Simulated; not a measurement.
**Single-point calculation, with input and output: RaF2 (part 3 of 3)**

Continued. System: RaF2 (slab, 9 atoms in the cell). Method: DFT PBE, scalar-relativistic, plane waves, PAW, no spin polarisation; cutoff 600 eV, 9×9×1 k-mesh, Gaussian smearing of 0.05 eV. It belongs to a series of runs on one base structure; here: k mesh: [9, 9, 1].

Geometry of the input (Å; fractional positions):
```
4.5557  0.0000  0.0000
-2.2778  3.9453  0.0000
0.0000  0.0000  25.2291
F  0.6667  0.3333  0.2973
F  0.0000  0.0000  0.3710
Ra 0.6667  0.3333  0.4079
F  0.3333  0.6667  0.4447
F  0.6667  0.3333  0.5184
Ra 0.3333  0.6667  0.5553
F  0.0000  0.0000  0.5921
F  0.3333  0.6667  0.6659
Ra 0.0000  0.0000  0.7027
```

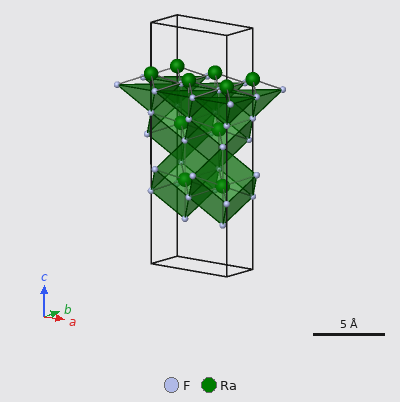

Fig. 1: The input geometry (polyhedral view of the 2 × 1 repeat of the cell, with the vacuum cut short, seen slightly off an axis; polyhedra are completed across the faces of the cell).

### Output, continued
```
--- Forces (eV/Å), atoms counted from 1 ---
  atom   1  F      0.00000000    -0.00000000     0.42342392
  atom   2  F      0.00000000    -0.00000000     0.81981699
  atom   3  Ra     0.00000000    -0.00000000    -2.12611057
  atom   4  F     -0.00000000     0.00000000     1.00564572
  atom   5  F      0.00000000    -0.00000000     0.90915740
  atom   6  Ra     0.00000000    -0.00000000    -1.91576084
  atom   7  F     -0.00000000     0.00000000     1.02738319
  atom   8  F      0.00000000    -0.00000000     0.76925110
  atom   9  Ra    -0.00000000     0.00000000    -0.91290389
  max |Σ_I F_I| component: 9.70e-5 eV/Å
--- Stress (GPa, compression-positive) ---
        0.054115      -0.000000      -0.000000
       -0.000000       0.054115       0.000000
       -0.000000       0.000000      -0.919998
  P = ⅓ Tr σ = -0.2706 GPa (-2.706 kbar)
--- Band table (eV; the first three rows and the last of 12) ---
  k-point 0: bands = ["-65.9405", "-65.9405", "-65.9285", "-65.9285", "-65.9208", "-62.9236", "-62.9236", "-62.9192", "-62.9192", "-62.9181", "-60.2437", "-60.2437", "-60.2414", "-60.2379", "-60.2379", "-31.9254", "-29.0099", "-26.3159", "-25.2459", "-23.9086", "-22.5332", "-21.1701", "-19.7292", "-19.4964", "-13.5639", "-13.5060", "-13.5060", "-10.8028", "-10.7217", "-10.7217", "-8.1109", "-8.0029", "-8.0029", "-6.9769", "-6.9769", "-6.7906", "-5.6541", "-5.6541", "-5.6263", "-4.0669", "-4.0312", "-4.0312", "-2.9131", "-2.9131", "-2.8466", "-1.9267", "-1.3007", "-1.2083", "-1.2083", "-0.7789", "-0.7544", "-0.7544", "0.3575", "2.2304", "2.2304", "2.3654", "2.5810", "3.6053", "3.6053", "4.2378", "4.9989", "5.2449"]
  k-point 1: bands = ["-65.9405", "-65.9405", "-65.9285", "-65.9285", "-65.9208", "-62.9236", "-62.9236", "-62.9192", "-62.9192", "-62.9181", "-60.2437", "-60.2437", "-60.2414", "-60.2379", "-60.2379", "-31.9214", "-29.0031", "-26.3092", "-25.2525", "-23.9160", "-22.5398", "-21.1774", "-19.7350", "-19.4972", "-13.6062", "-13.5260", "-13.4985", "-10.8209", "-10.7516", "-10.7293", "-8.1272", "-8.0322", "-8.0107", "-6.9985", "-6.9458", "-6.7535", "-5.6418", "-5.6063", "-5.5835", "-4.1393", "-4.0234", "-3.9813", "-2.8855", "-2.8657", "-2.8166", "-1.7344", "-1.3551", "-1.2028", "-1.1832", "-0.7805", "-0.7521", "-0.7456", "0.4376", "1.9453", "2.3085", "2.3448", "2.7322", "3.6015", "3.6255", "4.4545", "5.0756", "5.1476"]
  k-point 2: bands = ["-65.9405", "-65.9405", "-65.9285", "-65.9285", "-65.9208", "-62.9236", "-62.9236", "-62.9192", "-62.9192", "-62.9180", "-60.2437", "-60.2437", "-60.2414", "-60.2379", "-60.2379", "-31.9113", "-28.9859", "-26.2923", "-25.2691", "-23.9350", "-22.5564", "-21.1963", "-19.7498", "-19.4989", "-13.6842", "-13.5755", "-13.5082", "-10.8840", "-10.8247", "-10.7273", "-8.1830", "-8.1039", "-8.0123", "-7.0152", "-6.8692", "-6.6845", "-5.6516", "-5.4902", "-5.4641", "-4.1978", "-4.0000", "-3.9344", "-2.8829", "-2.7510", "-2.7093", "-1.4115", "-1.2446", "-1.1861", "-1.1605", "-0.7938", "-0.7458", "-0.7213", "0.5278", "1.7034", "2.1974", "2.5099", "3.0337", "3.7263", "3.8630", "4.3279", "5.1426", "5.4711"]
  k-point 11: bands = ["-65.9405", "-65.9405", "-65.9285", "-65.9285", "-65.9208", "-62.9236", "-62.9236", "-62.9192", "-62.9192", "-62.9180", "-60.2437", "-60.2437", "-60.2414", "-60.2379", "-60.2379", "-31.8866", "-28.9438", "-26.2511", "-25.3093", "-23.9802", "-22.5980", "-21.2412", "-19.7879", "-19.5019", "-13.9208", "-13.5986", "-13.5697", "-10.9468", "-10.9097", "-10.8863", "-8.2238", "-8.2129", "-8.1559", "-6.9394", "-6.6583", "-6.6144", "-5.5712", "-5.4800", "-5.1246", "-4.0854", "-3.9319", "-3.9041", "-2.8298", "-2.6983", "-2.3932", "-1.2619", "-1.2509", "-1.1503", "-0.7911", "-0.7171", "-0.6932", "0.0724", "0.6824", "1.1854", "1.8641", "3.5732", "3.7692", "3.7719", "4.3892", "4.4624", "4.8709", "4.9749"]
```

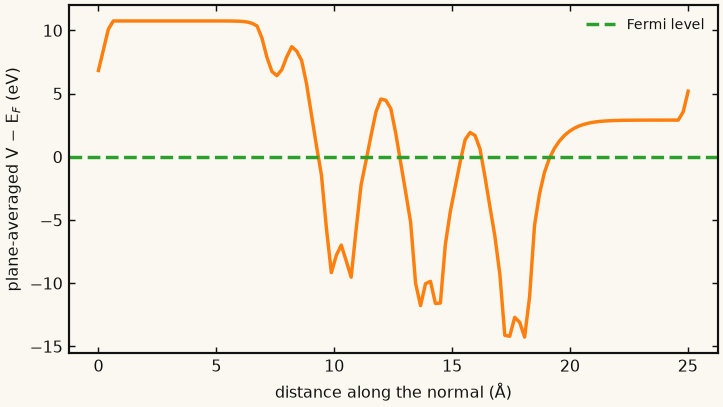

Fig. 2: Plane average of the electrostatic potential energy of an electron across the cell, from the Fermi level. The vacuum level lies 2.91 eV above the Fermi level on the upper side and 10.75 eV on the lower.

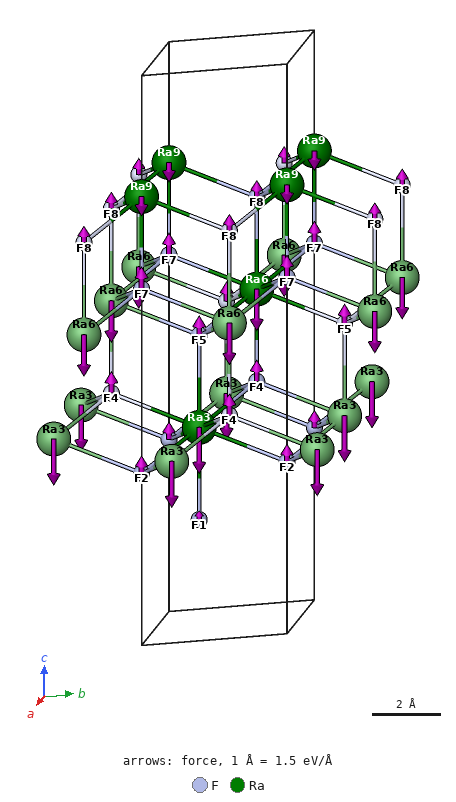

Fig. 3: Forces on the atoms as pink arrows (ball-and-stick view of the cell of the calculation, with the vacuum cut short, seen slightly off an axis; neighbours outside the cell are drawn fainter; atoms are numbered from 1 in the order of the input). The largest act on Ra3 (2.13 eV/Å); Ra6 (1.92 eV/Å); F7 (1.03 eV/Å); F4 (1.01 eV/Å), among others. The geometry is not a stationary point of this energy.

### Results in brief

```tsv
quantity	value
outcome	converged
electrons treated	102
free energy	−50935.0336 eV
work function, top face	2.91 eV
work function, bottom face	10.75 eV
Fermi energy	−0.691 eV
gap on the k-point mesh	none (metallic)
work function (upper face)	2.91 eV
largest force (length of the vector)	2.126 eV/Å
wall time	1.7 min (CPU time 3.3 min)
peak memory	1.7 GiB
```

### Notes

Notes on the run: the density in the vacuum is higher than it should be, so vacuum levels may be off. Spin–orbit coupling is left out, which matters for Ra.

Hardware used: 2 threads of Arm Neoverse V2. The host was shared with other jobs. The program was a development build.
